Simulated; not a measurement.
# C3H9NSi: molecular dynamics

Aim: follow the molecule's vibrations and see whether its bonds hold. The start is relaxed first. Runs: 353 steps of 0.25 fs at constant energy, with velocities drawn for 200 K; 400 steps of 1 fs at constant energy, with velocities drawn for 300 K. SMILES of the start: CCC1N[SiH2]1.

All numbers below are computed with an electronic-structure code (RKS PBE-D4/STO-3G).

## (1) The system as given

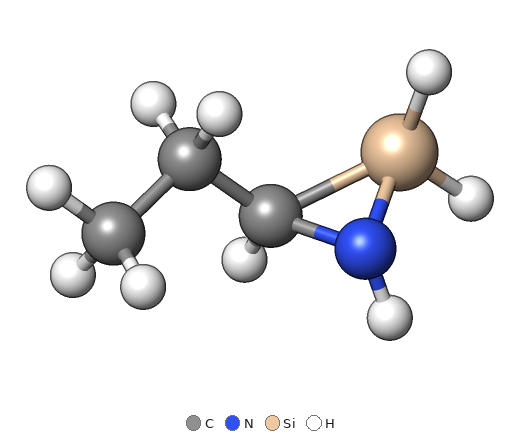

The starting structure, seen from a chosen angle (carbon grey, nitrogen blue, silicon light orange, hydrogen white).

Coordinates:

```xyz
14

C    -1.6368    0.8103    0.7604
C    -0.3201    0.9340    0.0861
C     0.0609   -0.3861   -0.4863
N     0.8958   -1.3133    0.3483
Si    1.8824   -0.7214   -0.8437
H    -2.4477    0.5420    0.0333
H    -1.6499    0.1467    1.5854
H    -1.9415    1.8521    1.1301
H     0.4088    1.3328    0.8647
H    -0.3596    1.6743   -0.7016
H    -0.6135   -0.7823   -1.1789
H     0.6129   -2.2817    0.1390
H     2.8727    0.0531   -0.0963
H     2.2225   -1.8898   -1.6117
```

## (2) Relaxing the start

input.yaml

```yaml
crystal:
  periodic: [false, false, false]
  atoms:
    - { symbol: C, position_ang: [-1.6368, 0.8103, 0.7604] }
    - { symbol: C, position_ang: [-0.3201, 0.934, 0.0861] }
    - { symbol: C, position_ang: [0.0609, -0.3861, -0.4863] }
    - { symbol: "N", position_ang: [0.8958, -1.3133, 0.3483] }
    - { symbol: Si, position_ang: [1.8824, -0.7214, -0.8437] }
    - { symbol: H, position_ang: [-2.4477, 0.542, 0.0333] }
    - { symbol: H, position_ang: [-1.6499, 0.1467, 1.5854] }
    - { symbol: H, position_ang: [-1.9415, 1.8521, 1.1301] }
    - { symbol: H, position_ang: [0.4088, 1.3328, 0.8647] }
    - { symbol: H, position_ang: [-0.3596, 1.6743, -0.7016] }
    - { symbol: H, position_ang: [-0.6135, -0.7823, -1.1789] }
    - { symbol: H, position_ang: [0.6129, -2.2817, 0.139] }
    - { symbol: H, position_ang: [2.8727, 0.0531, -0.0963] }
    - { symbol: H, position_ang: [2.2225, -1.8898, -1.6117] }
basis:
  gaussian: { orbitals: STO-3G }
hamiltonian:
  xc: pbe
  dispersion: d4
relax:
  f_tol: 0.02
  max_steps: 40
scf:
  lower_state_search: "off"
output:
  orbitals: {}
```

On the command line:

```
$ dft run input.yaml --threads 1 --pin off --max-ram 2048MiB --backend cpu --events-out ev --progress --plain --runs-dir out
```

The program printed, cut to the lines that bear on the results:

```text
Warning: RAYON_NUM_THREADS=1 ignored (pool sized by the plan → 1); use --threads N
[...]
Functional definition: PBE
[...]
557 factors; integrals over basis functions are off by at most 1.4e-5 eV
[...]
mean field -12462.82748776 eV, -458.0004625674 hartree, gradient 3.6e-6 eV, S^2 0.000000; 0 other end points of the search recorded, 0 dependent functions left out
[...]
reference -12462.82751371 eV, -458.0004635209 hartree; 24, 24 occupied and 14, 14 virtual orbitals, 557 factors
relax step   1: F+E_penalty+E_count = -12463.11669886 eV  Δ(F+E_penalty+E_count) = +0.000e0 eV  max|allowed force component| = 5.368e0 eV/Å  Δτ_max = 0.0000 Å  (15 SCF iters, accepted)
[...]
relax step   7: F+E_penalty+E_count = -12464.55956195 eV  Δ(F+E_penalty+E_count) = -1.310e-3 eV  max|allowed force component| = 3.829e-2 eV/Å  Δτ_max = 0.0154 Å  (19 SCF iters, accepted)
[...]
relax step   8: F+E_penalty+E_count = -12464.55984206 eV  Δ(F+E_penalty+E_count) = -2.801e-4 eV  max|allowed force component| = 1.567e-2 eV/Å  Δτ_max = 0.0075 Å  (13 SCF iters, accepted)
Total energy: -12464.55986813 eV, -458.0641263717 hartree
Atom 0 at    -1.681006     0.848702     0.777034 Å, force    -0.000328    -0.003056     0.004069 eV/Å
Atom 1 at    -0.309721     0.977944     0.050767 Å, force     0.003061     0.005602     0.001255 eV/Å
Atom 2 at     0.167365    -0.374809    -0.530107 Å, force    -0.001002    -0.015265    -0.015672 eV/Å
Atom 3 at     0.726974    -1.368726     0.571059 Å, force    -0.001917     0.005541     0.002485 eV/Å
Atom 4 at     1.942071    -0.826460    -0.700512 Å, force     0.000779     0.006197     0.007140 eV/Å
Atom 5 at    -2.464393     0.506252     0.074997 Å, force     0.000852     0.000251     0.001567 eV/Å
Atom 6 at    -1.603593     0.113023     1.599033 Å, force     0.001195    -0.000881    -0.000402 eV/Å
Atom 7 at    -1.994111     1.821029     1.201994 Å, force     0.001300    -0.001463     0.000112 eV/Å
Atom 8 at     0.446598     1.357611     0.768585 Å, force    -0.000097     0.001003    -0.000071 eV/Å
Atom 9 at    -0.392880     1.723384    -0.769513 Å, force     0.000918    -0.001162     0.000716 eV/Å
Atom 10 at    -0.570334    -0.813054    -1.231667 Å, force    -0.001086     0.002707     0.000129 eV/Å
Atom 11 at     0.385729    -2.329286     0.203446 Å, force    -0.003154     0.002306    -0.001896 eV/Å
Atom 12 at     2.986120     0.057218    -0.212241 Å, force    -0.000936     0.000346    -0.001402 eV/Å
Atom 13 at     2.348080    -1.722129    -1.774075 Å, force     0.000416    -0.002126     0.001972 eV/Å
Dipole moment:     0.109450    -0.069932    -0.368376 e Å
Checks for a lower state left out: stability, starts, cluster_reference, orbital_swaps, neighbouring_geometries, increment
```

Run time: 16 s. Hardware: 1 thread of Arm Neoverse V2, shared host; peak memory 0.11 GiB.

Step by step:

```
step  energy from step 1 (eV)  largest force component (eV/Å)
   1                   0.0000                          5.3677
   2                  -1.2047                          2.2993
   3                  -1.3941                          0.7561
   4                  -1.4277                          0.3382
   5                  -1.4281                          0.3230
   6                  -1.4416                          0.1261
   7                  -1.4429                          0.0383
   8                  -1.4431                          0.0157
```

Step 1 is the start.

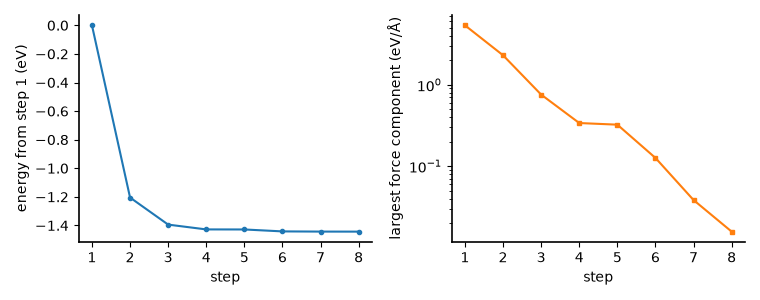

How energy and force went from step to step.

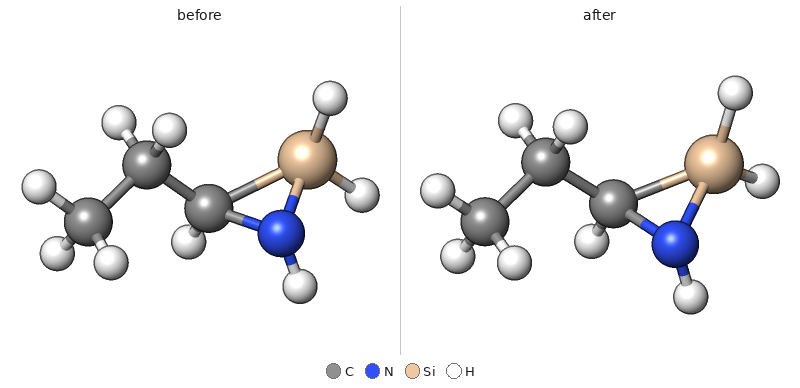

Before and after, at one scale.

After: Bond lengths: C1–C2 1.557 Å, C2–C3 1.548 Å, C3–N4 1.585 Å, C3–Si5 1.839 Å, N4–Si5 1.840 Å, C1–H6 1.106 Å, C1–H7 1.106 Å, C1–H8 1.106 Å, C2–H9 1.110 Å, C2–H10 1.112 Å, C3–H11 1.108 Å, N4–H12 1.084 Å, Si5–H13 1.452 Å, Si5–H14 1.456 Å. Angles (14 of 27 angles, heavy atoms first): C1–C2–C3 112.0°, C2–C3–N4 113.3°, C2–C3–Si5 123.2°, N4–C3–Si5 64.5°, C3–N4–Si5 64.4°, C3–Si5–N4 51.0°, C1–C2–H9 109.1°, C1–C2–H10 109.5°, C3–C2–H9 109.4°, C3–C2–H10 109.4°, C2–C1–H6 110.7°, C2–C1–H7 109.9°, C2–C1–H8 110.8°, C2–C3–H11 112.2°.

## (3) Run 1

353 steps of 0.25 fs at constant energy, with velocities drawn for 200 K, from the relaxed start.

input.yaml

```yaml
crystal:
  periodic: [false, false, false]
  atoms:
    - { symbol: C, position_ang: [-1.681006, 0.848702, 0.777034] }
    - { symbol: C, position_ang: [-0.309721, 0.977944, 0.050767] }
    - { symbol: C, position_ang: [0.167365, -0.374809, -0.530107] }
    - { symbol: "N", position_ang: [0.726974, -1.368726, 0.571059] }
    - { symbol: Si, position_ang: [1.942071, -0.82646, -0.700512] }
    - { symbol: H, position_ang: [-2.464393, 0.506252, 0.074997] }
    - { symbol: H, position_ang: [-1.603593, 0.113023, 1.599033] }
    - { symbol: H, position_ang: [-1.994111, 1.821029, 1.201994] }
    - { symbol: H, position_ang: [0.446598, 1.357611, 0.768585] }
    - { symbol: H, position_ang: [-0.39288, 1.723384, -0.769513] }
    - { symbol: H, position_ang: [-0.570334, -0.813054, -1.231667] }
    - { symbol: H, position_ang: [0.385729, -2.329286, 0.203446] }
    - { symbol: H, position_ang: [2.98612, 0.057218, -0.212241] }
    - { symbol: H, position_ang: [2.34808, -1.722129, -1.774075] }
basis:
  gaussian: { orbitals: STO-3G }
hamiltonian:
  xc: pbe
  dispersion: d4
md:
  timestep: 0.25
  n_steps: 353
  ensemble: nve
  temperature: 200.0
  initial_velocities: maxwell_boltzmann
  seed: 675716
scf:
  lower_state_search: "off"
```

On the command line:

```
$ dft run input.yaml --threads 1 --pin off --max-ram 2048MiB --backend cpu --events-out ev --progress --plain --runs-dir out
```

The program printed, cut to the lines that bear on the results:

```text
Warning: RAYON_NUM_THREADS=1 ignored (pool sized by the plan → 1); use --threads N
[...]
[... 1 set-up line as earlier in the session ...]
[...]
554 factors; integrals over basis functions are off by at most 1.3e-5 eV
[...]
mean field -12464.27573099 eV, -458.0536845245 hartree, gradient 3.1e-6 eV, S^2 0.000000; 0 other end points of the search recorded, 0 dependent functions left out
[...]
reference -12464.27575698 eV, -458.0536854793 hartree; 24, 24 occupied and 14, 14 virtual orbitals, 554 factors
md step     0: t =     0.00 fs  T =   200.0 K  F+E_penalty+E_count = -12464.55985741 eV  E_kin = 0.310224 eV  conserved = -12464.24963341 eV  (15 SCF iters)
[...]
md step    19: t =     4.75 fs  T =   103.2 K  F+E_penalty+E_count = -12464.40953751 eV  E_kin = 0.160022 eV  conserved = -12464.24951527 eV  (13 SCF iters)
[...]
md step    38: t =     9.50 fs  T =    48.0 K  F+E_penalty+E_count = -12464.32400481 eV  E_kin = 0.074513 eV  conserved = -12464.24949173 eV  (13 SCF iters)
[...]
md step    57: t =    14.25 fs  T =   105.6 K  F+E_penalty+E_count = -12464.41328300 eV  E_kin = 0.163791 eV  conserved = -12464.24949153 eV  (13 SCF iters)
[...]
md step    76: t =    19.00 fs  T =   138.5 K  F+E_penalty+E_count = -12464.46434956 eV  E_kin = 0.214838 eV  conserved = -12464.24951143 eV  (13 SCF iters)
md step    77: t =    19.25 fs  T =   140.1 K  F+E_penalty+E_count = -12464.46683143 eV  E_kin = 0.217296 eV  conserved = -12464.24953510 eV  (13 SCF iters)
md step    78: t =    19.50 fs  T =   140.9 K  F+E_penalty+E_count = -12464.46806099 eV  E_kin = 0.218509 eV  conserved = -12464.24955236 eV  (13 SCF iters)
```

## (4) More of the same log: dynamics from the start

Output, continued, cut to the lines that bear on the results:

```text
md step    79: t =    19.75 fs  T =   140.7 K  F+E_penalty+E_count = -12464.46776049 eV  E_kin = 0.218199 eV  conserved = -12464.24956152 eV  (13 SCF iters)
[...]
md step   105: t =    26.25 fs  T =    74.8 K  F+E_penalty+E_count = -12464.36541429 eV  E_kin = 0.115961 eV  conserved = -12464.24945373 eV  (13 SCF iters)
[...]
md step   131: t =    32.75 fs  T =   107.3 K  F+E_penalty+E_count = -12464.41588888 eV  E_kin = 0.166471 eV  conserved = -12464.24941777 eV  (14 SCF iters)
[...]
md step   157: t =    39.25 fs  T =   118.0 K  F+E_penalty+E_count = -12464.43253261 eV  E_kin = 0.183036 eV  conserved = -12464.24949643 eV  (14 SCF iters)
[...]
md step   183: t =    45.75 fs  T =    68.6 K  F+E_penalty+E_count = -12464.35585572 eV  E_kin = 0.106401 eV  conserved = -12464.24945481 eV  (14 SCF iters)
md step   184: t =    46.00 fs  T =    67.5 K  F+E_penalty+E_count = -12464.35416475 eV  E_kin = 0.104719 eV  conserved = -12464.24944529 eV  (14 SCF iters)
```

## (5) More of the same log: dynamics from the start

Output, continued, cut to the lines that bear on the results:

```text
md step   185: t =    46.25 fs  T =    66.5 K  F+E_penalty+E_count = -12464.35265027 eV  E_kin = 0.103216 eV  conserved = -12464.24943427 eV  (13 SCF iters)
[...]
md step   206: t =    51.50 fs  T =   105.0 K  F+E_penalty+E_count = -12464.41236452 eV  E_kin = 0.162902 eV  conserved = -12464.24946243 eV  (13 SCF iters)
[...]
md step   227: t =    56.75 fs  T =   135.3 K  F+E_penalty+E_count = -12464.45940781 eV  E_kin = 0.209925 eV  conserved = -12464.24948320 eV  (13 SCF iters)
[...]
md step   248: t =    62.00 fs  T =    83.7 K  F+E_penalty+E_count = -12464.37921991 eV  E_kin = 0.129760 eV  conserved = -12464.24945979 eV  (13 SCF iters)
[...]
md step   352: t =    88.00 fs  T =   124.2 K  F+E_penalty+E_count = -12464.44215295 eV  E_kin = 0.192625 eV  conserved = -12464.24952840 eV  (13 SCF iters)
[...]
Atom 6 at    -1.584978     0.085373     1.622897 Å, force     0.315008     0.051312     0.167241 eV/Å
Atom 7 at    -1.987241     1.800909     1.268109 Å, force    -0.079252     0.265234     0.108745 eV/Å
Atom 8 at     0.448464     1.424224     0.700693 Å, force    -0.006517    -0.222310    -0.135244 eV/Å
Atom 9 at    -0.468535     1.749130    -0.801767 Å, force     0.000130    -0.238934     0.045149 eV/Å
Atom 10 at    -0.530833    -0.837427    -1.292198 Å, force    -0.513324    -0.069847    -0.307050 eV/Å
Atom 11 at     0.398011    -2.335891     0.171308 Å, force    -0.155881    -0.176727    -0.069343 eV/Å
Atom 12 at     3.058994     0.039199    -0.270031 Å, force    -0.316177     0.085157     0.229241 eV/Å
Atom 13 at     2.458706    -1.714943    -1.734090 Å, force    -0.291821    -0.133989     0.009066 eV/Å
Dipole moment:     0.096037    -0.064750    -0.350499 e Å
Checks for a lower state left out: stability, starts, cluster_reference, orbital_swaps, neighbouring_geometries, increment
```

It took 9.4 min on 1 thread of Arm Neoverse V2, shared host; peak memory 0.083 GiB.

## (6) The trajectory

One step in 18; energies are changes from step 0:

```
time (fs)  T (K)  potential energy change (meV/atom)  total energy change (meV/atom)
      0.0    200                                 0.0                            0.00
      4.5    108                                10.2                            0.01
      9.0     41                                17.7                            0.01
     13.5     87                                12.5                            0.02
     18.0    129                                 7.8                            0.02
     22.5     96                                11.6                            0.02
     27.0     67                                14.8                            0.02
     31.5    102                                10.8                            0.01
     36.0    129                                 7.9                            0.01
     40.5    108                                10.2                            0.01
     45.0     72                                14.2                            0.01
     49.5     88                                12.4                            0.01
     54.0    123                                 8.6                            0.01
     58.5    127                                 8.0                            0.01
     63.0     70                                14.4                            0.01
     67.5     80                                13.3                            0.01
     72.0    127                                 8.1                            0.01
     76.5    107                                10.3                            0.01
     81.0     86                                12.6                            0.01
     85.5     85                                12.7                            0.02
     88.2    126                                 8.2                            0.01
```

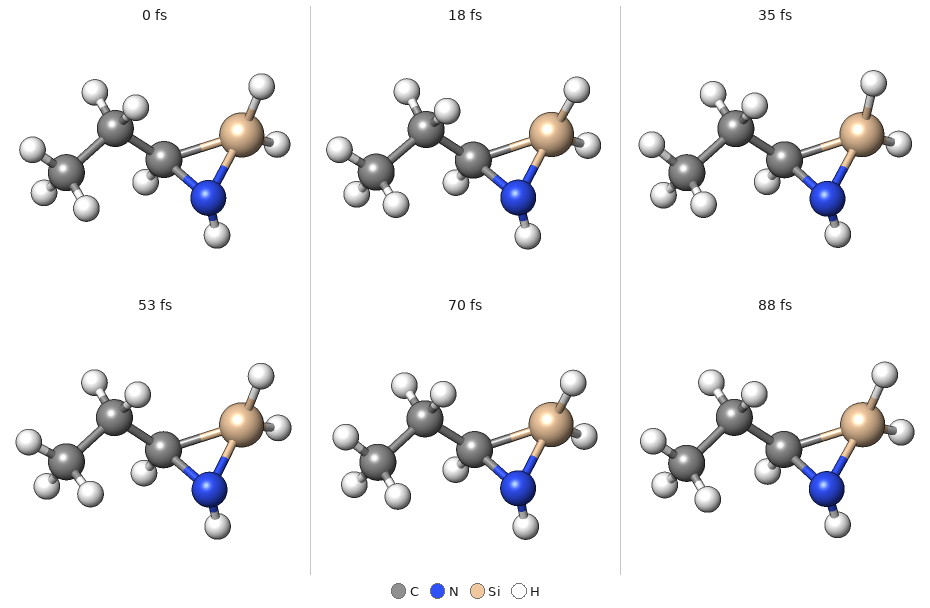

The system at six times, viewed from a chosen angle. Sticks join atoms within a bonding distance in each frame.

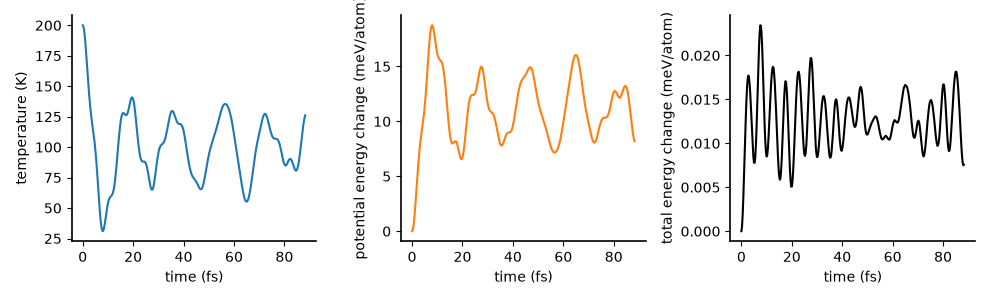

Time series of the run, each on its own scale.

## (7) Positions and forces

Extended XYZ, with forces in eV/Å:

```xyz
14
time_fs=12.5 T=68 dE=0.2053
C    -1.679    0.860    0.795   -0.254   -0.803    0.005
C    -0.305    0.986    0.049   -0.338   -0.912   -0.011
C     0.132   -0.405   -0.583    0.471    0.392    0.895
N     0.730   -1.369    0.583   -0.228   -0.049   -1.004
Si    1.950   -0.813   -0.696   -0.649   -0.355    0.094
H    -2.444    0.474    0.067    0.366    0.016    0.550
H    -1.605    0.157    1.685   -0.058    0.599   -0.969
H    -2.053    1.837    1.148    0.169    0.167    0.120
H     0.483    1.286    0.768    0.028    0.040    0.070
H    -0.387    1.798   -0.707    0.091   -0.245   -0.181
H    -0.610   -0.882   -1.290    0.487    0.458    0.458
H     0.469   -2.374    0.228   -0.164    0.434    0.089
H     3.067   -0.100   -0.101   -0.072    0.312   -0.198
H     2.304   -1.720   -1.779    0.152   -0.054    0.082
14
time_fs=25.2 T=85 dE=0.1780
C    -1.672    0.866    0.781   -0.243   -0.053    0.566
C    -0.315    0.924    0.050    0.598    1.352   -0.033
C     0.177   -0.382   -0.520   -0.813   -0.378   -1.186
N     0.717   -1.353    0.527   -0.142   -0.691    1.343
Si    1.936   -0.815   -0.689    0.911   -0.102   -0.428
H    -2.483    0.402    0.183    0.104    0.387   -0.162
H    -1.540    0.216    1.665   -0.062    0.045    0.170
H    -1.954    1.890    1.139   -0.098   -0.558   -0.285
H     0.447    1.285    0.777   -0.147    0.157   -0.087
H    -0.332    1.643   -0.797   -0.229    0.290    0.158
H    -0.544   -0.777   -1.263   -0.002   -0.224    0.000
H     0.313   -2.301    0.225    0.277   -0.226   -0.072
H     2.980    0.084   -0.228   -0.030   -0.048    0.180
H     2.405   -1.757   -1.693   -0.126    0.050   -0.163
14
time_fs=37.8 T=120 dE=0.1249
C    -1.671    0.850    0.802    0.281    1.522   -0.747
C    -0.301    0.979    0.043   -0.609   -0.329    0.166
C     0.165   -0.387   -0.552    0.659    0.293    0.661
N     0.696   -1.395    0.571    0.652    0.516   -0.370
Si    1.954   -0.821   -0.696   -0.691    0.211    0.539
H    -2.447    0.478    0.129   -0.306   -0.517   -0.255
H    -1.617    0.252    1.702    0.168   -0.683    0.630
H    -1.993    1.875    1.079    0.036   -0.120    0.210
H     0.439    1.424    0.746    0.093   -0.321   -0.203
H    -0.468    1.722   -0.768    0.212   -0.135   -0.119
H    -0.552   -0.835   -1.241   -0.552   -0.093   -0.398
H     0.437   -2.349    0.133   -0.279   -0.234   -0.073
H     2.858    0.204   -0.209    0.241   -0.164   -0.070
H     2.391   -1.709   -1.765    0.095    0.052    0.028
14
time_fs=50.5 T=98 dE=0.1586
C    -1.670    0.876    0.803    0.762   -1.698   -0.200
C    -0.321    1.002    0.029    0.406   -0.497   -0.486
C     0.149   -0.380   -0.565    0.178   -0.052    1.007
N     0.721   -1.425    0.580   -0.235    0.647   -1.067
Si    1.948   -0.820   -0.684   -0.469    0.017   -0.091
H    -2.395    0.403    0.121   -0.275    0.026   -0.031
H    -1.509    0.165    1.645   -0.160    0.307   -0.106
H    -2.098    1.796    1.180   -0.067    0.982    0.254
H     0.512    1.365    0.654   -0.126    0.287    0.430
H    -0.422    1.714   -0.819   -0.080    0.029    0.026
H    -0.631   -0.805   -1.232    0.278   -0.143   -0.050
H     0.403   -2.374    0.138    0.070    0.192    0.100
H     2.974    0.101   -0.222   -0.136    0.056    0.146
H     2.441   -1.609   -1.808   -0.146   -0.154    0.070
14
time_fs=63.0 T=70 dE=0.2015
C    -1.651    0.845    0.784   -0.395   -0.004    0.697
C    -0.315    0.980    0.002   -0.673   -0.139    0.620
C     0.170   -0.382   -0.491   -0.404   -0.059   -1.934
N     0.731   -1.388    0.515   -0.618   -0.935    1.657
Si    1.925   -0.813   -0.676    1.339    0.095   -0.702
H    -2.511    0.427    0.205    0.456    0.367    0.003
H    -1.495    0.172    1.670   -0.008    0.342   -0.505
H    -1.889    1.858    1.175   -0.431   -0.273   -0.060
H     0.371    1.431    0.743    0.519   -0.046   -0.183
H    -0.411    1.683   -0.849   -0.074   -0.020   -0.037
H    -0.499   -0.832   -1.275    0.060    0.419    0.471
H     0.338   -2.344    0.196    0.161    0.255    0.043
H     2.968    0.016   -0.095    0.035   -0.048   -0.049
H     2.341   -1.680   -1.770    0.033    0.046   -0.021
14
time_fs=75.8 T=107 dE=0.1440
C    -1.652    0.847    0.806   -0.866    1.065    0.114
C    -0.327    0.963    0.024    0.619    0.759   -0.468
C     0.174   -0.372   -0.546   -0.301   -0.342    0.494
N     0.697   -1.389    0.572    0.295    0.557   -0.767
Si    1.952   -0.808   -0.694   -0.467   -0.629    0.622
H    -2.443    0.517    0.092    0.173   -0.251    0.442
H    -1.542    0.143    1.645   -0.170   -0.232    0.087
H    -2.013    1.847    1.214    0.634   -0.918   -0.342
H     0.500    1.423    0.611   -0.393    0.030    0.211
H    -0.515    1.626   -0.847    0.127    0.201    0.031
H    -0.569   -0.780   -1.260    0.163   -0.205   -0.099
H     0.351   -2.328    0.168   -0.048   -0.261   -0.084
H     3.012   -0.067   -0.031    0.037    0.141   -0.277
H     2.305   -1.734   -1.762    0.197    0.084    0.036
14
time_fs=88.2 T=126 dE=0.1147
C    -1.675    0.845    0.828    0.623   -0.361   -0.693
C    -0.322    1.002    0.015   -0.485   -0.585    0.285
C     0.158   -0.383   -0.574    0.983    0.736    0.816
N     0.682   -1.373    0.573    0.626    0.513   -0.556
Si    1.964   -0.829   -0.688   -0.461    0.002    0.305
H    -2.465    0.477    0.155   -0.238    0.135   -0.204
H    -1.585    0.085    1.623    0.315    0.051    0.167
H    -1.987    1.801    1.268   -0.079    0.265    0.109
H     0.449    1.424    0.701   -0.006   -0.222   -0.135
H    -0.469    1.749   -0.802    0.000   -0.239    0.045
H    -0.531   -0.837   -1.292   -0.513   -0.070   -0.307
H     0.398   -2.336    0.171   -0.156   -0.177   -0.069
H     3.059    0.039   -0.270   -0.316    0.085    0.229
H     2.459   -1.715   -1.734   -0.292   -0.134    0.009
```

Reading of run 1. The temperature starts at 200 K and averages 98 K in the second half, where it ranges from 55 to 135 K. About half is expected from a start at a minimum: kinetic energy passes into potential energy until both shares match. The total energy strays from its start by at most 0.02 meV/atom, 0.2 % of the mean kinetic energy, which is good for a step of 0.25 fs. No bond forms or breaks.

(Part 1 of 2 ends here.)
